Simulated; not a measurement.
**Mg2CdO3: a trial structure relaxed**

Aim: relax a trial structure of Mg2CdO3 and see where it ends.

Method: DFT PBE, scalar-relativistic, plane waves, PAW.

1 further run of the same task is left out (it didn't finish).

## (1) The starting structure

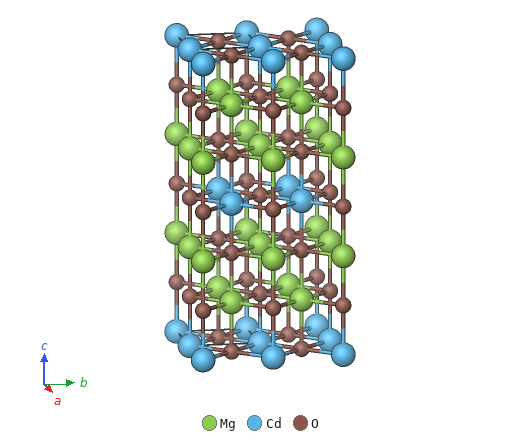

The starting structure, seen slightly off an axis (magnesium green, cadmium blue, oxygen brown). 2×2×1 cells are drawn. Atoms on the faces are drawn again on the opposite ones. The cell drawn here is the conventional one.

Structure file:

```
Mg Cd O
1.0
    -1.71220    1.71220    7.26423
     1.71220   -1.71220    7.26423
     1.71220    1.71220   -7.26423
Mg Cd O
2 1 3
Direct
  0.66667 0.66667 0.00000
  0.33333 0.33333 0.00000
  0.00000 0.00000 0.00000
  0.16667 0.16667 0.00000
  0.83333 0.83333 0.00000
  0.50000 0.50000 0.00000
```

The start is an ordering of an alloy on its end members' structure types: elements ordered on the sites of the CdO type, Cd/Mg on Cd (I4/mmm, No. 139).

## (2) The guess as it stands, on a coarse mesh

input.yaml reads:

```yaml
crystal:
  lattice:
    - [-1.71219501, 1.71219501, 7.26422819]
    - [1.71219501, -1.71219501, 7.26422819]
    - [1.71219501, 1.71219501, -7.26422819]
  atoms:
    - { symbol: Mg, position: [0.66666667, 0.66666667, 0.0] }
    - { symbol: Mg, position: [0.33333333, 0.33333333, 0.0] }
    - { symbol: Cd, position: [0.0, 0.0, 0.0] }
    - { symbol: O, position: [0.16666667, 0.16666667, 0.0] }
    - { symbol: O, position: [0.83333333, 0.83333333, 0.0] }
    - { symbol: O, position: [0.5, 0.5, 0.0] }
basis:
  ecutwfc: 420
kpoints:
  mp_grid: { grid: [8, 8, 8] }
hamiltonian:
  xc: pbe
scf:
  occupations: { method: gaussian, width: 0.1 }
  lower_state_search: "off"
output:
  forces: true
  stress: true
  eigenvalues: true
```

Command:

```sh
> dft run input.yaml --threads 1 --pin off --max-ram 2560MiB --backend cpu --events-out ev --progress --plain --runs-dir out
```

Log, cut to the lines that bear on the results:

```text
Warning: RAYON_NUM_THREADS=1 ignored (pool sized by the plan → 1); use --threads N
[...]
Pseudopotentials: kind: paw
Pseudopotential: Mg, paw, valence charge 10, recommended cutoff 420 eV (normal), Mg.paw
Pseudopotential: Cd, paw, valence charge 20, recommended cutoff 420 eV (normal), Cd.paw
Pseudopotential: O, paw, valence charge 6, recommended cutoff 420 eV (normal), O.paw
Functional definition: PBE
[...]
Crystal: 6 atoms, lattice volume = 85.184 Å³
Basis set: ecut = 420 eV, 1649 PW (Γ), FFT grids on a1+a3, a2+a3, a3, exchange–correlation on 48×48×108 points (8 copies of the dense FFT grid, shifted against one another)
Bands: 35, of which v1, the nominal top of the filled ones, is band 29 counted from 1 (28 counted from 0)
Symmetry: 16 space group operations
Space group: I4/mmm (ITA 139), of the structure as read, at distance tolerance 4.4e-5 Å
k-points: 59 of 512
[...]
SCF iter   1: F=—  HF=-13807.615153 eV  |F-HF|=—  |Δ(HF+E_count)|=         —  Δρ=1.53e-3  dr2=2.21e-3  ethr=1.77e-3  ⟨swp⟩=5.8  Hψ=7494  notcnv=0  defer=1
[...]
SCF iter   6: F=-13807.616737 eV  HF=-13807.616737 eV  |F-HF|=2.94e-8  |Δ(HF+E_count)|=   1.51e-7  Δρ=7.36e-6  dr2=4.49e-8  ethr=1.72e-10  ⟨swp⟩=5.9  Hψ=7581  notcnv=0
[...]
SCF converged after 6 iterations
Free energy (F): -13807.616737 eV
[...]
E sigma→0 (E₀):  -13807.616721 eV
Entropy (-TS):   -0.000031 eV (-0.005 meV/atom)
Fermi energy:    6.951657 eV
[...]
--- Forces (eV/Å), atoms counted from 1 ---
  atom   1  Mg    -0.00000000     0.00000000    -0.03024682
  atom   2  Mg     0.00000000     0.00000000     0.03024682
  atom   3  Cd     0.00000000     0.00000000     0.00000000
  atom   4  O     -0.00000000    -0.00000000     0.73423627
  atom   5  O     -0.00000000     0.00000000    -0.73423627
  atom   6  O      0.00000000     0.00000000    -0.00000000
[...]
--- Stress (GPa, compression-positive) ---
      -19.297822       0.000000       0.000000
        0.000000     -19.297822      -0.000000
        0.000000      -0.000000     -19.191091
  P = ⅓ Tr σ = -19.2622 GPa (-192.622 kbar)
--- Band table (eV; the first three rows and the last of 59) ---
[...]
```

It took 14 s on 1 thread of Arm Neoverse N1, shared host; peak memory 0.4 GiB.

From the probe: pressure -19.3 GPa, largest force 0.73 eV/Å, gap on this mesh 0.36 eV. A cheap, loose relaxation comes first.

## (3) Coarse relaxation

Edit input.yaml of step 2 so:

```diff
@@ -25 +25,6 @@
   eigenvalues: true
+relax:
+  adjacent_minimum: "off"
+  f_tol: 0.04
+  max_steps: 70
+  cell: { stress_tol: 0.4 }
```

Command:

```sh
> dft run input.yaml --threads 1 --pin off --max-ram 2560MiB --backend cpu --events-out ev --progress --plain --runs-dir out
```

Log:

```text
Warning: RAYON_NUM_THREADS=1 ignored (pool sized by the plan → 1); use --threads N
basis.fft_grid_basis auto: the FFT boxes are laid along the combinations [[1, 0, 1], [0, 1, 1], [0, 0, 1]] of the cell's own vectors, 3.424, 3.424 and 7.657 Å long. The dense box has 24×24×54 points. Along the cell's own vectors, as sized, it would have 54×54×54, 5.06 times as many. Of the 16 symmetry operations that the crystal satisfies within crystal.symmetry.tolerance (time reversal apart; of a slab, those that keep its plane) the dense box along the cell's own vectors carries 16, and the one as laid loses 12 of those. basis.fft_grid_basis: typed keeps the cell's own vectors: state it where this run's energies or levels are differenced outside the engine with another run's, or held beside a run that keeps those vectors.
Engine: dft, aarch64-unknown-linux-gnu
[... 5 set-up lines as earlier in the session ...]
  parameter kappa = 0.804
  parameter beta = 0.06672455060314922
  exchange = pbe_x(kappa = kappa, mu = beta*pi^2/3)
  correlation = pbe_c(beta = beta)
Crystal: 6 atoms, lattice volume = 85.184 Å³
Basis set: ecut = 420 eV, 1649 PW (Γ), FFT grids on a1+a3, a2+a3, a3, exchange–correlation on 48×48×108 points (8 copies of the dense FFT grid, shifted against one another)
Bands: 35, of which v1, the nominal top of the filled ones, is band 29 counted from 1 (28 counted from 0)
[... 2 set-up lines as earlier in the session ...]
k-points: 59 of 512
Non-local potential: Mg, projectors of the file, l = 0: 3, l = 1: 2, l = 2: 1
Non-local potential: Cd, projectors of the file, l = 0: 3, l = 1: 2, l = 2: 2, l = 3: 1
Non-local potential: O, projectors of the file, l = 0: 2, l = 1: 2, l = 2: 1
PAW form: soft (Blöchl's): semilocal exchange-correlation on the pseudo side does not see the compensation charge
PAW one-centre angular grid: Mg, 110 points (default); XC on 64 Gauss nodes
PAW one-centre angular grid: Cd, 590 points (default); XC on 64 Gauss nodes
PAW one-centre angular grid: O, 110 points (default); XC on 64 Gauss nodes
Initial density: superposition of atomic densities (neutral atoms: chi_scale 0, normalization atom), corrected by the library's trained network
Initial wavefunctions: pseudopotential atomic-orbital guess
Functional: x = pbe(κ = 0.804, μ = 0.2195149727645171), c = pbe(β = 0.06672455060314922)
SCF iter   1: F=—  HF=-13807.615154 eV  |F-HF|=—  |Δ(HF+E_count)|=         —  Δρ=1.53e-3  dr2=2.21e-3  ethr=1.77e-3  ⟨swp⟩=5.8  Hψ=7494  notcnv=0  defer=1
preconditioner: auto → Resta (q_TF=auto, 2.559 Å⁻¹)  ε∞=4.6  [insulator: Δε(μ)=0.351 eV  Ē_g=12.284 eV  σ=0.100 eV  W_gap=0.98  n_scr=20 (ndim 8)  ℏωp=23.5 eV  f_vac=0.000  D(μ)=0.01/eV (n_scr^D=0)  ε∞_Penn≈4.6]
SCF iter   2: F=—  HF=-13807.616906 eV  |F-HF|=—  |Δ(HF+E_count)|=   1.75e-3  Δρ=6.59e-4  dr2=5.64e-4  ethr=3.81e-6  ⟨swp⟩=2.1  Hψ=3496  notcnv=0  defer=1
SCF iter   3: F=—  HF=-13807.616938 eV  |F-HF|=—  |Δ(HF+E_count)|=   3.15e-5  Δρ=1.71e-4  dr2=3.65e-5  ethr=9.72e-7  ⟨swp⟩=2.0  Hψ=2507  notcnv=0  defer=1
SCF iter   4: F=—  HF=-13807.616736 eV  |F-HF|=—  |Δ(HF+E_count)|=   2.02e-4  Δρ=6.33e-5  dr2=4.31e-6  ethr=6.30e-8  ⟨swp⟩=2.1  Hψ=2889  notcnv=0  defer=1
SCF iter   5: F=—  HF=-13807.616737 eV  |F-HF|=—  |Δ(HF+E_count)|=   4.31e-7  Δρ=1.99e-5  dr2=2.80e-7  ethr=7.42e-9  ⟨swp⟩=2.0  Hψ=3311  notcnv=0  defer=1
SCF iter   6: F=-13807.616737 eV  HF=-13807.616737 eV  |F-HF|=2.94e-8  |Δ(HF+E_count)|=   1.51e-7  Δρ=7.37e-6  dr2=4.49e-8  ethr=1.72e-10  ⟨swp⟩=7.5  Hψ=8039  notcnv=0
SCF 1 converged in 6 iterations: F = -13807.616737 eV  dr2 = 4.49e-8
relax step   1: F+E_penalty+E_count = -13807.61673668 eV  Δ(F+E_penalty+E_count) = +0.000e0 eV  max|allowed force component| = 7.342e-1 eV/Å  Δτ_max = 0.0000 Å  P = -19.262 GPa  Ω = 85.184 Å³  (6 SCF iters, dr2 threshold 1.00e-7 eV, accepted)
Crystal: 6 atoms, lattice volume = 73.204 Å³
Basis set: ecut = 420 eV, 1491 PW (Γ), FFT grids on a1+a3, a2+a3, a3, exchange–correlation on 48×48×108 points (8 copies of the dense FFT grid, shifted against one another)
Initial density: handed on by an earlier stage of this run
Initial wavefunctions: those handed on with the density
iter 1 solved again at ethr=9.45e-5 eV; its pass at ethr=3.10e-3 eV (dr2=5.48e-2 eV) is discarded
SCF iter   1: F=—  HF=-13808.852672 eV  |F-HF|=—  |Δ(HF+E_count)|=         —  Δρ=9.38e-3  dr2=5.34e-2  ethr=9.45e-5  ⟨swp⟩=1.1  Hψ=9512  notcnv=0
preconditioner: auto → Resta (q_TF=auto, 2.624 Å⁻¹)  ε∞=4.5  [insulator: Δε(μ)=0.903 eV  Ē_g=13.480 eV  σ=0.100 eV  W_gap=1.00  n_scr=20 (ndim 8)  ℏωp=25.3 eV  f_vac=0.000  D(μ)=0.00/eV (n_scr^D=0)  ε∞_Penn≈4.5]
SCF iter   2: F=—  HF=-13808.839275 eV  |F-HF|=—  |Δ(HF+E_count)|=   1.34e-2  Δρ=5.03e-3  dr2=1.50e-2  ethr=9.21e-5  ⟨swp⟩=2.0  Hψ=2842  notcnv=0
SCF iter   3: F=—  HF=-13808.838331 eV  |F-HF|=—  |Δ(HF+E_count)|=   9.44e-4  Δρ=1.34e-3  dr2=1.61e-3  ethr=2.58e-5  ⟨swp⟩=2.4  Hψ=3098  notcnv=0
SCF iter   4: F=—  HF=-13808.838588 eV  |F-HF|=—  |Δ(HF+E_count)|=   2.57e-4  Δρ=3.32e-4  dr2=9.28e-5  ethr=2.77e-6  ⟨swp⟩=2.4  Hψ=3212  notcnv=0
SCF iter   5: F=—  HF=-13808.838603 eV  |F-HF|=—  |Δ(HF+E_count)|=   1.45e-5  Δρ=9.15e-5  dr2=3.22e-6  ethr=1.60e-7  ⟨swp⟩=2.0  Hψ=2882  notcnv=0
SCF iter   6: F=-13808.838604 eV  HF=-13808.838604 eV  |F-HF|=1.74e-8  |Δ(HF+E_count)|=   1.63e-6  Δρ=1.73e-5  dr2=1.69e-7  ethr=1.03e-9  ⟨swp⟩=6.1  Hψ=8720  notcnv=0
SCF 2 converged in 6 iterations: F = -13808.838604 eV  dr2 = 1.69e-7
relax step   2: F+E_penalty+E_count = -13808.83860421 eV  Δ(F+E_penalty+E_count) = -1.222e0 eV  max|allowed force component| = 4.546e-1 eV/Å  Δτ_max = 0.0649 Å  P = -9.196 GPa  Ω = 73.204 Å³  energy of the carried Pulay correction = +3.479e-2 eV  (6 SCF iters, dr2 threshold 6.00e-7 eV, accepted)
Crystal: 6 atoms, lattice volume = 63.991 Å³
Basis set: ecut = 420 eV, 1273 PW (Γ), FFT grids on a1+a3, a2+a3, a3, exchange–correlation on 48×48×108 points (8 copies of the dense FFT grid, shifted against one another)
iter 1 solved again at ethr=2.90e-4 eV; its pass at ethr=3.10e-3 eV (dr2=1.68e-1 eV) is discarded
SCF iter   1: F=—  HF=-13809.049066 eV  |F-HF|=—  |Δ(HF+E_count)|=         —  Δρ=1.58e-2  dr2=1.68e-1  ethr=2.90e-4  ⟨swp⟩=1.1  Hψ=9611  notcnv=0
preconditioner: auto → Resta (q_TF=auto, 2.684 Å⁻¹)  ε∞=4.4  [insulator: Δε(μ)=1.155 eV  Ē_g=14.587 eV  σ=0.100 eV  W_gap=1.00  n_scr=20 (ndim 8)  ℏωp=27.1 eV  f_vac=0.000  D(μ)=0.00/eV (n_scr^D=0)  ε∞_Penn≈4.4]
SCF iter   2: F=—  HF=-13809.009851 eV  |F-HF|=—  |Δ(HF+E_count)|=   3.92e-2  Δρ=7.74e-3  dr2=4.82e-2  ethr=2.90e-4  ⟨swp⟩=2.9  Hψ=3217  notcnv=0  defer=1
SCF iter   3: F=—  HF=-13808.999585 eV  |F-HF|=—  |Δ(HF+E_count)|=   1.03e-2  Δρ=1.42e-3  dr2=2.08e-3  ethr=8.31e-5  ⟨swp⟩=2.1  Hψ=3147  notcnv=0  defer=1
SCF iter   4: F=—  HF=-13808.999470 eV  |F-HF|=—  |Δ(HF+E_count)|=   1.15e-4  Δρ=5.08e-4  dr2=1.63e-4  ethr=3.58e-6  ⟨swp⟩=2.1  Hψ=3228  notcnv=0  defer=1
SCF iter   5: F=—  HF=-13808.999474 eV  |F-HF|=—  |Δ(HF+E_count)|=   4.23e-6  Δρ=1.62e-4  dr2=1.30e-5  ethr=2.81e-7  ⟨swp⟩=2.0  Hψ=3043  notcnv=0  defer=1
SCF iter   6: F=-13808.999478 eV  HF=-13808.999478 eV  |F-HF|=1.40e-8  |Δ(HF+E_count)|=   3.36e-6  Δρ=2.64e-5  dr2=4.34e-7  ethr=1.03e-9  ⟨swp⟩=5.2  Hψ=10204  notcnv=0
SCF 3 converged in 6 iterations: F = -13808.999478 eV  dr2 = 4.34e-7
relax step   3: F+E_penalty+E_count = -13808.99947770 eV  Δ(F+E_penalty+E_count) = -1.609e-1 eV  max|allowed force component| = 4.529e-1 eV/Å  Δτ_max = 0.0903 Å  P = +8.858 GPa  Ω = 63.991 Å³  energy of the carried Pulay correction = +6.536e-2 eV  (6 SCF iters, dr2 threshold 6.00e-7 eV, accepted)
[... 11 lines left out ...]
relax step   4: F+E_penalty+E_count = -13809.08974907 eV  Δ(F+E_penalty+E_count) = -9.027e-2 eV  max|allowed force component| = 1.074e-1 eV/Å  Δτ_max = 0.0338 Å  P = -0.405 GPa  Ω = 67.780 Å³  energy of the carried Pulay correction = +5.234e-2 eV  (6 SCF iters, dr2 threshold 6.00e-7 eV, accepted)
[... 13 lines left out ...]
relax step   5: F+E_penalty+E_count = -13809.09212735 eV  Δ(F+E_penalty+E_count) = -2.378e-3 eV  max|allowed force component| = 2.419e-2 eV/Å  Δτ_max = 0.0093 Å  P = +0.035 GPa  Ω = 67.598 Å³  energy of the carried Pulay correction = +5.295e-2 eV  (6 SCF iters, dr2 threshold 6.00e-7 eV, accepted)
[... 12 lines left out ...]
relax step   6: F+E_penalty+E_count = -13809.07358013 eV  Δ(F+E_penalty+E_count) = +1.855e-2 eV  max|allowed force component| = 2.247e-2 eV/Å  Δτ_max = 0.0000 Å  P = -0.478 GPa  Ω = 67.598 Å³  stress off target by 5.45e-1 GPa  SCF on the basis re-selected at this cell (its energy is not comparable with the rows above)  (6 SCF iters)
[... 13 lines left out ...]
relax step   7: F+E_penalty+E_count = -13809.07472148 eV  Δ(F+E_penalty+E_count) = -1.141e-3 eV  max|allowed force component| = 4.764e-3 eV/Å  Δτ_max = 0.0015 Å  P = -0.021 GPa  Ω = 67.379 Å³  energy of the carried Pulay correction = +7.582e-4 eV  (6 SCF iters, dr2 threshold 6.00e-7 eV, accepted)
iter 1 solved again at ethr=2.95e-8 eV; its pass at ethr=3.10e-3 eV (dr2=1.71e-5 eV) is discarded
SCF iter   1: F=—  HF=-13809.073582 eV  |F-HF|=—  |Δ(HF+E_count)|=         —  Δρ=3.38e-5  dr2=1.89e-7  ethr=2.95e-8  ⟨swp⟩=4.2  Hψ=13351  notcnv=0
preconditioner: auto → Resta (q_TF=auto, 2.661 Å⁻¹)  ε∞=4.5  [insulator: Δε(μ)=1.132 eV  Ē_g=14.129 eV  σ=0.100 eV  W_gap=1.00  n_scr=20 (ndim 8)  ℏωp=26.4 eV  f_vac=0.000  D(μ)=0.00/eV (n_scr^D=0)  ε∞_Penn≈4.5]
SCF iter   2: F=—  HF=-13809.073931 eV  |F-HF|=—  |Δ(HF+E_count)|=   3.50e-4  Δρ=1.38e-5  dr2=2.91e-8  ethr=3.25e-10  ⟨swp⟩=3.0  Hψ=4233  notcnv=0
SCF iter   3: F=—  HF=-13809.073931 eV  |F-HF|=—  |Δ(HF+E_count)|=   2.89e-8  Δρ=7.30e-6  dr2=9.17e-9  ethr=5.02e-11  ⟨swp⟩=2.1  Hψ=2975  notcnv=0
iter 4 did not close the SCF: its close was put off for the readings that it lacked (scf_convergence_deferred on its scf_iter line)
SCF iter   4: F=-13809.073931 eV  HF=-13809.073931 eV  |F-HF|=1.11e-10  |Δ(HF+E_count)|=   1.15e-8  Δρ=6.34e-7  dr2=2.24e-10  ethr=1.58e-11  ⟨swp⟩=2.0  Hψ=2647  notcnv=0
iter 5 did not close the SCF: its close was put off for the readings that it lacked (scf_convergence_deferred on its scf_iter line)
SCF iter   5: F=-13809.073931 eV  HF=-13809.073931 eV  |F-HF|=2.91e-11  |Δ(HF+E_count)|=  7.28e-12  Δρ=1.99e-7  dr2=4.68e-11  ethr=1.00e-12  ⟨swp⟩=2.0  Hψ=2664  notcnv=0
SCF iter   6: F=-13809.073931 eV  HF=-13809.073931 eV  |F-HF|=7.28e-12  |Δ(HF+E_count)|=  1.82e-12  Δρ=7.60e-8  dr2=5.49e-12  ethr=1.00e-12  ⟨swp⟩=1.9  Hψ=4585  notcnv=0
SCF 8 converged in 6 iterations: F = -13809.073931 eV  dr2 = 5.49e-12
relax step   8: F+E_penalty+E_count = -13809.07393145 eV  Δ(F+E_penalty+E_count) = +7.900e-4 eV  max|allowed force component| = 4.781e-3 eV/Å  Δτ_max = 0.0000 Å  P = -0.035 GPa  Ω = 67.379 Å³  stress off target by 7.91e-2 GPa  SCF on the basis re-selected at this cell (its energy is not comparable with the rows above)  (6 SCF iters)
basis re-selected at this cell: Δ(F+E_penalty+E_count) = +7.900e-4 eV, ΔP = -0.014 GPa vs the last step (what re-selecting the basis moved, of the pressure what is left beyond the Pulay correction that the steps carried, after the strain that the cell walked since its last selection, with what the two solves' SCF thresholds leave and, on support functions, any second-order correction that the steps lacked; it is no measure of the basis error at this ecutwfc). This SCF's stress stands 7.91e-2 GPa from its target on what of the cell is left free (relax.cell.stress_tol is 4.00e-1 GPa) and its largest allowed force component is 4.78e-3 eV/Å (relax.f_tol is 4.00e-2 eV/Å): within both
SCF converged after 6 iterations
Free energy (F): -13809.073931 eV
Harris-Foulkes:  -13809.073931 eV  (|F-HF|=7.28e-12)
Internal energy: -13809.073931 eV  (E = F + TS)
E sigma→0 (E₀):  -13809.073931 eV
Fermi energy:    10.586404 eV
--- Per-component energies (eV) ---
  E_band       = -994.493546
  E_kinetic    = 1187.490367
  E_local      = -6736.696662  (includes V_loc(G=0)·N_el)
  E_nonlocal   = 369.586134
  E_hartree    = 2737.577937
  E_xc         = -459.461821
  E_vxc        = -583.519348  (∫ρ·V_xc dr)
  E_paw        = -5144.273325  (= ΣΔE_a)
  E_vpaw       = -706.517122  (= ΣTr[D̂ρ^β])
  E_aug_tail   = 0.007315  (compensation charges beyond the density's cutoff)
  E_ewald      = -5763.303877
  E_smearing   = -0.000000  (= −TS)
  E_closure    = -0.000000  (closes the sum)
  Σ components = -13809.073931   (vs F -13809.073931, Δ=0.00e0)
--- Forces (eV/Å), atoms counted from 1 ---
  atom   1  Mg    -0.00000000    -0.00000000    -0.00478109
  atom   2  Mg     0.00000000     0.00000000     0.00478109
  atom   3  Cd    -0.00000000     0.00000000     0.00000000
  atom   4  O     -0.00000000     0.00000000    -0.00106562
  atom   5  O      0.00000000     0.00000000     0.00106562
  atom   6  O     -0.00000000     0.00000000    -0.00000000
  max |Σ_I F_I| component: 6.51e-19 eV/Å
--- Stress (GPa, compression-positive) ---
       -0.012997       0.000000       0.000000
        0.000000      -0.012997      -0.000000
       -0.000000       0.000000      -0.079057
  P = ⅓ Tr σ = -0.0350 GPa (-0.350 kbar)
--- Band table (eV; the first three rows and the last of 59) ---
  k-point 0: bands = ["-90.5318", "-64.0086", "-64.0054", "-51.6502", "-51.6314", "-51.6314", "-30.7690", "-30.7627", "-30.7627", "-30.7530", "-30.7530", "-30.7469", "-7.9235", "-7.2562", "-6.6629", "2.6699", "3.0840", "3.4267", "3.4267", "3.5850", "5.5360", "6.5923", "7.5211", "7.5211", "7.9968", "7.9968", "8.6240", "8.8076", "8.8076", "11.1406", "15.6751", "16.2491", "18.3394", "20.3288", "20.4799"]
  k-point 1: bands = ["-90.5316", "-64.0080", "-64.0053", "-51.6499", "-51.6337", "-51.6336", "-30.7696", "-30.7655", "-30.7655", "-30.7551", "-30.7549", "-30.7462", "-7.7589", "-7.1518", "-6.6193", "2.7409", "2.9339", "3.1844", "3.2671", "3.3638", "5.8446", "6.0603", "7.3982", "7.6232", "7.8648", "7.9292", "8.5090", "8.5745", "8.6271", "12.5009", "16.4029", "16.5293", "18.8231", "19.9292", "20.3936"]
  k-point 2: bands = ["-90.5311", "-64.0067", "-64.0051", "-51.6490", "-51.6391", "-51.6390", "-30.7736", "-30.7722", "-30.7691", "-30.7602", "-30.7563", "-30.7473", "-7.4346", "-6.9223", "-6.5390", "2.4707", "2.9245", "3.0118", "3.2084", "3.3336", "6.0394", "6.2470", "6.6865", "6.8737", "6.8987", "7.9424", "8.2453", "8.3374", "9.0728", "14.6281", "17.1343", "17.9684", "18.7372", "19.2231", "19.6467"]
  k-point 58: bands = ["-90.5318", "-64.0086", "-64.0054", "-51.6502", "-51.6314", "-51.6314", "-30.7687", "-30.7627", "-30.7627", "-30.7530", "-30.7530", "-30.7472", "-7.8158", "-7.4028", "-6.6411", "2.6698", "3.3105", "3.4304", "3.4304", "3.5851", "5.2688", "7.2276", "7.4173", "7.4173", "7.4744", "8.1144", "8.1144", "8.7987", "8.7987", "12.6541", "13.9955", "16.5426", "18.3283", "19.8518", "20.7551"]
--- Relaxed structure (6 steps of the walk, 6 accepted, 2 SCFs on fresh bases) ---
  F+E_penalty+E_count = -13809.07393145 eV   max|allowed force component| = 4.781e-3 eV/Å   (the final SCF, on the basis selected at the relaxed cell)
  cell:  # Å, volume = 67.3792 Å³
    - [-1.5879961128208215, 1.5879961128208215, 6.679857223446747]
    - [1.5879961128208215, -1.5879961128208215, 6.679857223446747]
    - [1.5879961128208215, 1.5879961128208215, -6.679857223446747]
  atoms:
    - { symbol: Mg, position: [0.6702552049605468, 0.6702552049605468, 3.349039459226209e-34] }
    - { symbol: Mg, position: [0.3297447950394533, 0.3297447950394533, 5.922341668448487e-34] }
    - { symbol: Cd, position: [-7.960118315872128e-20, -7.960118315872121e-20, 1.8776475018513816e-34] }
    - { symbol: O, position: [0.1749211040616162, 0.1749211040616162, -2.14966949969428e-34] }
    - { symbol: O, position: [0.8250788959383839, 0.8250788959383839, -1.9363169365035666e-34] }
    - { symbol: O, position: [0.5, 0.5, 2.9484441347166055e-34] }
```

Run time: 2.4 min. Hardware: 1 thread of Arm Neoverse N1, shared host; peak memory 0.43 GiB.

The steps of the relaxation:

| step | E - E(step 1) (eV/cell) | largest force component (eV/Å) | pressure (GPa) | volume (Å³) |
| --- | --- | --- | --- | --- |
| 1 | 0.0000 | 0.7342 | -19.26 | 85.18 |
| 2 | -1.2219 | 0.4546 | -9.20 | 73.20 |
| 3 | -1.3827 | 0.4529 | 8.86 | 63.99 |
| 4 | -1.4730 | 0.1074 | -0.41 | 67.78 |
| 5 | -1.4754 | 0.0242 | 0.03 | 67.60 |
| 6 | -1.4568 | 0.0225 | -0.48 | 67.60 |
| 7 | -1.4580 | 0.0048 | -0.02 | 67.38 |
| 8 | -1.4572 | 0.0048 | -0.04 | 67.38 |

Step 1 is the start. Steps 6, 8 each repeat the geometry before them on a plane-wave basis chosen anew, so the energy can jump there without any move.

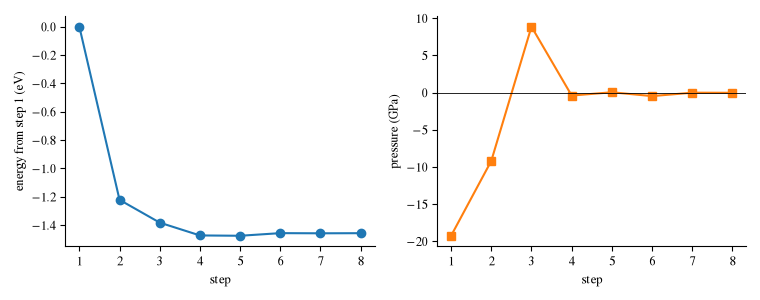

Energy and pressure along the relaxation.

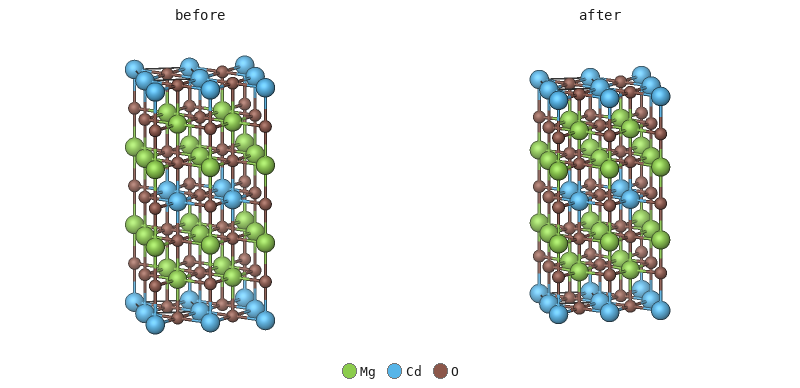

The structure before (left) and after (right) the relaxation, drawn at the same scale.

Lengths and angles in the start's conventional setting:

|  | before | after | change |
| --- | --- | --- | --- |
| a (Å) | 3.424 | 3.176 | -7.3 % |
| b (Å) | 3.424 | 3.176 | -7.3 % |
| c (Å) | 14.528 | 13.360 | -8.0 % |
| volume (Å³/atom) | 14.20 | 11.23 | -20.9 % |
| shortest distance (Å) | 2.421 | 2.068 | -14.6 % |
| space group (0.01 Å) | I4/mmm | I4/mmm | same |

Forces and stress were held to the start's 16 operations: a distortion of lower symmetry was not tested.

[end of part 1 of 2]
